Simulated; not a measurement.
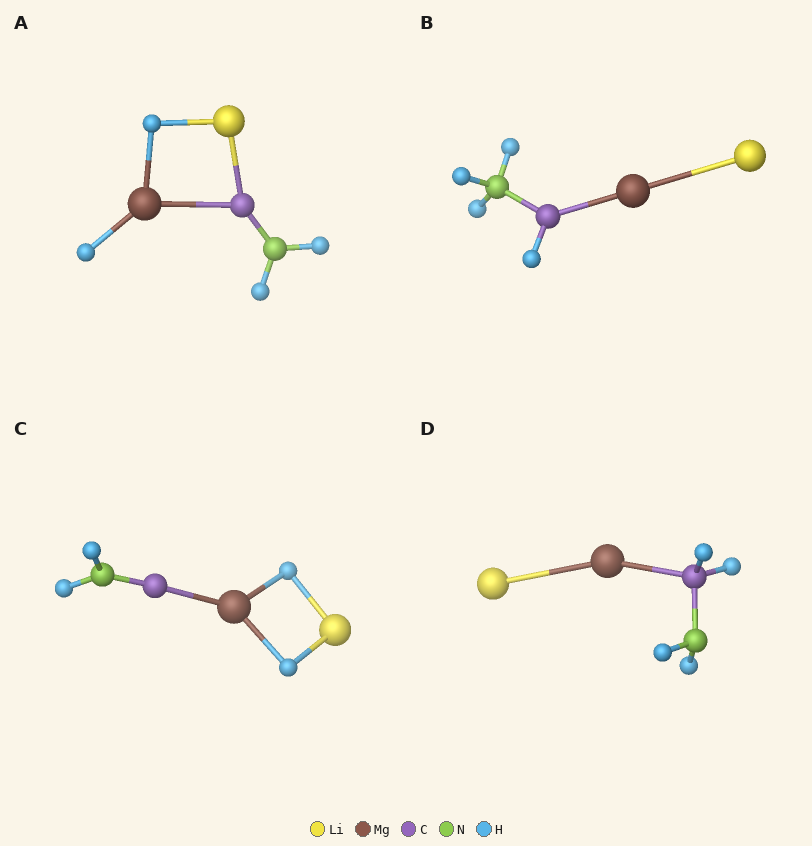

4 stationary structures of one formula. Geometries: PBE-D4/def2-SVP. Electronic energies: PBE-D4/def2-SVP, without zero-point energy. No frequency run is at hand to confirm each as a minimum. Each is one conformer, not always the lowest.

> Which is lowest in energy, and by how much?

D is lowest (Cs); A lies 19.2 kcal/mol above it (Cs), C lies 31.2 kcal/mol above it, B lies 53.5 kcal/mol above it (Cs).

Timing: 4 timed runs behind this (inputs of 8 atoms) took 23 s to 3 min of wall time each, on 2 threads of Arm Neoverse N1. The hosts were shared with other jobs. The program was a development build.
